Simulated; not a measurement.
## Ba2C (model cell, started as cuprite), mode at q = (0, 0, -0.5) of 131.7i cm⁻¹, pattern of space group no. 95: energy from the parent against largest atomic shift, fitted and tested on a withheld row

System: Ba2C (model cell, started as cuprite), mode at q = (0, 0, -0.5) of 131.7i cm⁻¹, pattern of space group no. 95, 4 C and 8 Ba in the cell. Cell as run: a = 6.182, b = 6.182, c = 12.364 Å, angles 90.0, 90.0, 90.0°, 12 atoms. From the study “Ba2C (model cell, started as cuprite): a soft mode frozen in”.

Method: DFT PBEsol, scalar-relativistic, plane waves, PAW. Settings shared by all rows: cutoff 420 eV, Methfessel-Paxton occupations, smearing width 0.2 eV. Each path keeps the symmetry of its pattern, so a lower phase may lie along a pattern not tried. Spin-orbit coupling is left out, which can matter for the heavy elements here. The starting cell was built on a prototype and not taken from a measurement, so the phase need not exist.

Computed values, one withheld:

```
largest atomic shift (Å)  energy from the parent (meV/atom)
                       0                               0.00
                    0.04                              -0.32
                    0.08                              -1.27
                    0.14                              -3.80
                    0.22                              -8.35
                    0.32                             -11.78
                    0.45                                  ?
                     0.6                              19.82
```

Q: Choose a law, fit it, and give the withheld energy from the parent (largest atomic shift = 0.45 Å).

**Law.** Measured from the parent, where it is zero, the energy is expanded in even powers of the amplitude, as for a mode whose two signs are alike. In symbols, E = c2 u² + c4 u⁴ + c6 u⁶, with energy from the parent in meV/atom.

**Fit.** Least squares on 6 rows gives c2 = -224.057, c4 = 1175.85 and c6 = -1112.59.

```
largest atomic shift (Å)  computed      fit  computed − fit
                    0.04     -0.32   -0.355           0.035
                    0.08     -1.27   -1.386           0.116
                    0.14     -3.80   -3.948           0.148
                    0.22     -8.35   -8.216          -0.134
                    0.32    -11.78  -11.808           0.028
                     0.6     19.82   19.821          -0.001
```

The quadratic term is negative, so the parent is unstable along this mode; the fit's minimum lies at u = 0.337 Å, 11.9 meV/atom down.

**Prediction.** At largest atomic shift = 0.45 Å the law predicts -6.393 meV/atom. The computed value is -4.95 meV/atom, 1.443 above the prediction (22.6 % of it). The row lies between fitted rows, so this is an interpolation. The miss is 15 times the rms residual of the fit, 0.096.

So the prediction fails: the law follows the fitted rows but not this one.

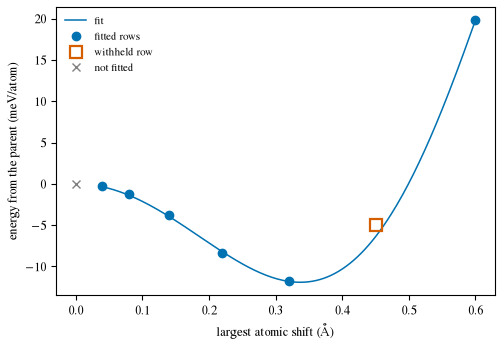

The rows, the fitted law and the withheld row.

Wall times in the study that this comes from, which may hold more runs than are used here (PBEsol, Ba2C, cutoff 420 eV), all on 8 threads of Arm Neoverse V2, shared host:

| run | atoms | k-mesh | q-mesh | runs | wall time |
| --- | --- | --- | --- | --- | --- |
| SCF | 6 | 4×4×4 | – | 1 | 0.72 s |
| cell relaxation | 6 | 6×6×6 | – | 3 | 2.9 to 8.2 s each |
| DFPT phonons | 6 | 6×6×6 | – | 1 | 26 s |
| DFPT phonons | 6 | 6×6×6 | 2×2×2 | 1 | 2 min |
| SCF | 12 | 6×6×4 | – | 16 | 6 to 13 s each |
| cell relaxation | 12 | 6×6×4 | – | 1 | 3.8 min |
| cell relaxation | 3 | 10×10×10 | – | 1 | 1.8 s |
| DFPT phonons | 3 | 10×10×10 | – | 1 | 6.3 s |

[Logs are printed without paths, hosts, clocks, repeated set-up lines and the standing remarks that a program may print on its own settings, such as how far it seeks lower states.]

[Hosts, paths, dates, database ids (printed as entryN), source tags and the programs' standing remarks are cut or masked in the printed files.]
